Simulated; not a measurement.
SiNH4SF3: several calculations on one system

### Relaxation

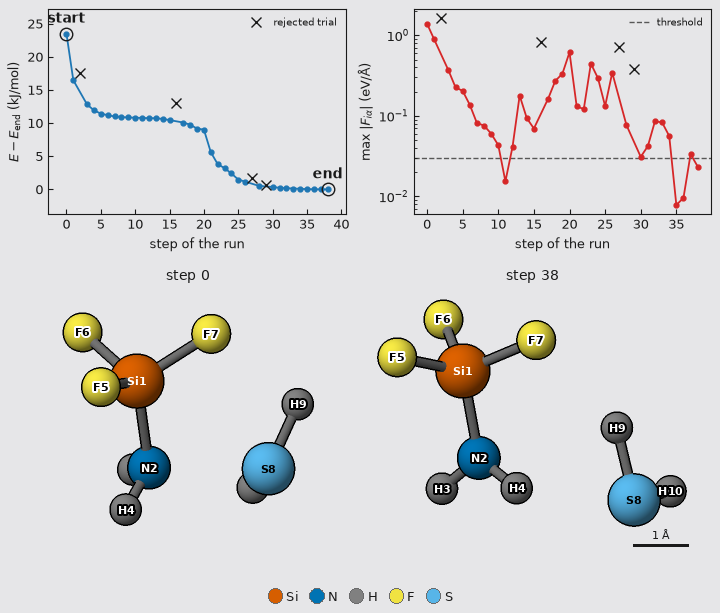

First and last geometry of a relaxation of SiNH$_{4}$SF$_{3}$, with the history of the run. The picture is a ball-and-stick view, seen at a tilt.

The run was meant to prepare an end point of a later path (reaction) calculation, from a guessed geometry; whether the relaxed structure still is that end point isn't judged here.

All numbers below come from RKS PBE/def2-SVP. Settings: no spin polarisation; force threshold 0.03 eV/Å; at most 50 steps.

Did the run converge, and what did it change?

Answer. It converged. The energy falls by 23.5 kJ/mol in 34 accepted moves (38 points after the start). Largest force component: 1.4 eV/Å at the start, 0.023 eV/Å at the end. The line search rejected the trial steps at points 2, 16, 27, 29 of the run, counted from 0. The forces were under the threshold at step 11 (counted from 0), but the run went on from there. The largest move after the best rigid fit is that of H10, 1.38 Å. By element the largest moves are H 1.38 Å, F 1.15 Å, S 0.80 Å, Si 0.39 Å, N 0.38 Å. Near-neighbour distances that change, for instance: Si1–N2 1.777 → 1.689 Å, S8–H10 1.386 → 1.362 Å, Si1–F5 1.611 → 1.621 Å, Si1–F7 1.619 → 1.627 Å. Bond angles that change, for instance: Si1–N2–H3 114.1° → 123.1°, Si1–N2–H4 113.7° → 119.2°, F6–Si1–F7 103.8° → 108.8°.

Limits of the set-up: the start holds two separate molecules, 2.3 Å apart at their closest, whose relative position is a soft coordinate and is computed without a dispersion correction.

### Relaxation

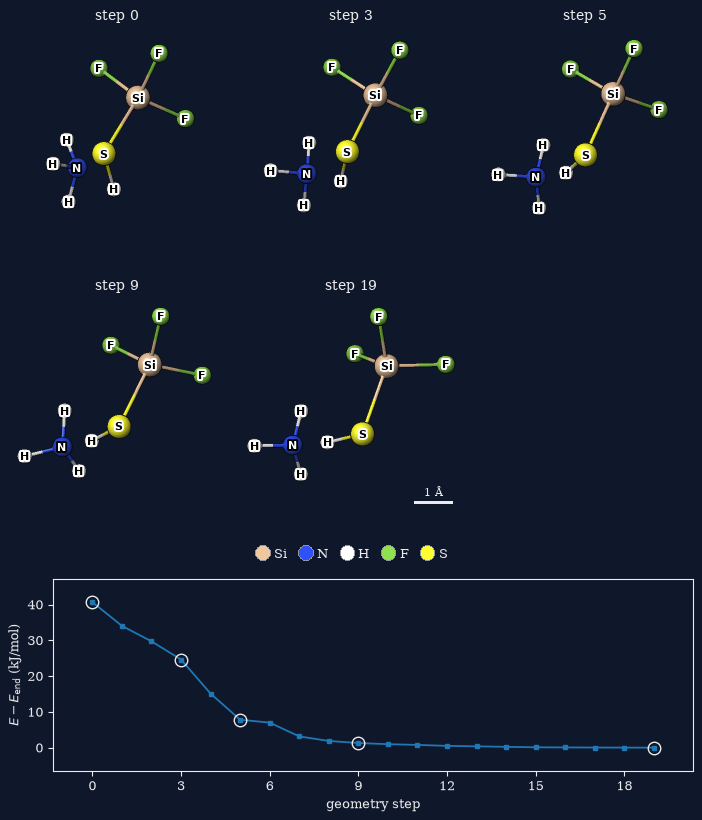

Frames of a relaxation of SiNH4SF3, marked on the history of the run. A ball-and-stick model, seen from a free direction.

The run was meant to prepare an end point of a later path (reaction) calculation, from a guessed geometry; whether the relaxed structure still is that end point isn't judged here.

Method: RKS PBE/def2-SVP. Set-up: no spin polarisation; force threshold 0.03 eV/Å; at most 50 steps.

Q: Describe the path.

A: After 19 geometry steps the energy has fallen by 40.7 kJ/mol. Largest force component: 0.57 eV/Å at the start, 0.0089 eV/Å at the end. The atom that moves furthest after the best rigid fit is an F atom (1.07 Å). Largest moves by element: F 1.07 Å, H 0.98 Å, S 0.78 Å, N 0.60 Å, Si 0.40 Å. Some distances before and after: H–N 2.383 → 1.559 Å, H–S 1.363 → 1.497 Å, S–Si 2.148 → 2.074 Å, F–Si 1.623 → 1.644 Å. Among the angles between lasting bonds that change: F–Si–S 106.3° → 114.9°, F–Si–S 115.2° → 110.7°, F–Si–F 109.2° → 104.8°. Among other motions, groups turn about S–Si by about 85°. Cost: 26 s on 4 threads of Arm Neoverse V1, on a shared host, peak memory 0.16 GiB. From step 0 to 3: an H atom moves most (0.57 Å), energy −16.1 kJ/mol. From step 3 to 5: an H atom moves most (0.40 Å), energy −16.8 kJ/mol. From step 5 to 9: an H atom moves most (0.44 Å), energy −6.51 kJ/mol. From step 9 to 19: an F atom moves most (0.52 Å), energy −1.30 kJ/mol.

### Path

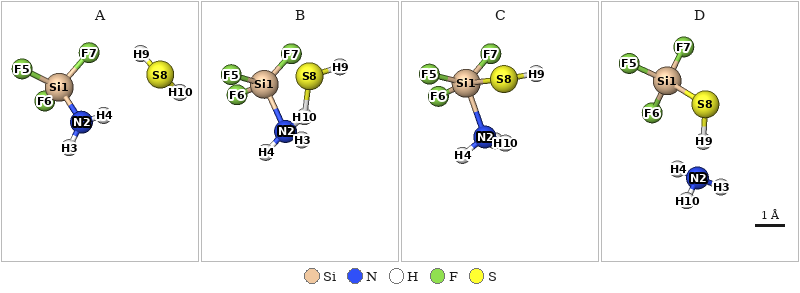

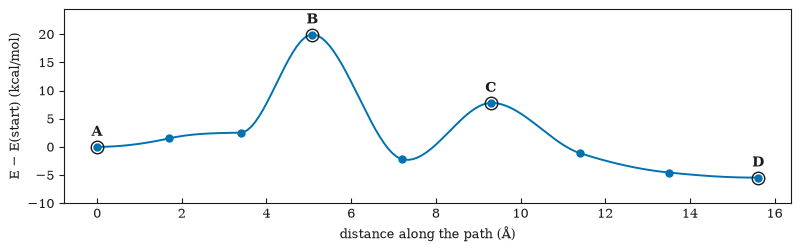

A search for the minimum-energy path of SiNH$_{4}$SF$_{3}$, made up at the start of SiNH2F3 and H$_{2}$S by the nudged elastic band. Images are numbered from 0 (start) to 8 (end). Frames A to D are images 0, 3, 5, 8. A ball-and-stick model, seen at a tilt.

Level of theory: RKS PBE/def2-SVP. Run with 7 movable images; climbing image; force threshold 0.05 eV/Å; iteration limit 60; starting path through a guess of the saddle point.

Q: Read off the barrier and say what moves.

A: The path has more than one stage, and so few images may leave a stage unresolved. Breaking: S8–H10 (1.36 → 1.63 at the top → 3.62 Å), Si1–N2 (1.69 → 1.84 at the top → 3.60 Å). Forming: N2–H10 (3.64 → 1.35 at the top → 1.03 Å), Si1–S8 (4.18 → 2.62 at the top → 2.07 Å). The energy climbs by 19.9 kcal/mol to image 3 and then falls by 25.4 kcal/mol, so the end point sits at −5.4 kcal/mol. The profile has 2 maxima (images 3, 5) with a dip at image 4 (−2.2 kcal/mol), so the process runs in steps. The band converged in 38 iterations. The largest component of the band force went from 50 to 0.049 eV/Å. The climbing image converged on the top of the path. Its vibrational analysis gives one imaginary mode (815i cm⁻¹), as a transition state must have.

Limits of the set-up: the start holds two separate molecules, 2.3 Å apart at their closest, whose relative position is a soft coordinate and is computed without a dispersion correction.

Cost: 5.1 min on 4 threads of Arm Neoverse V1, with other jobs on the host, peak memory 0.18 GiB.
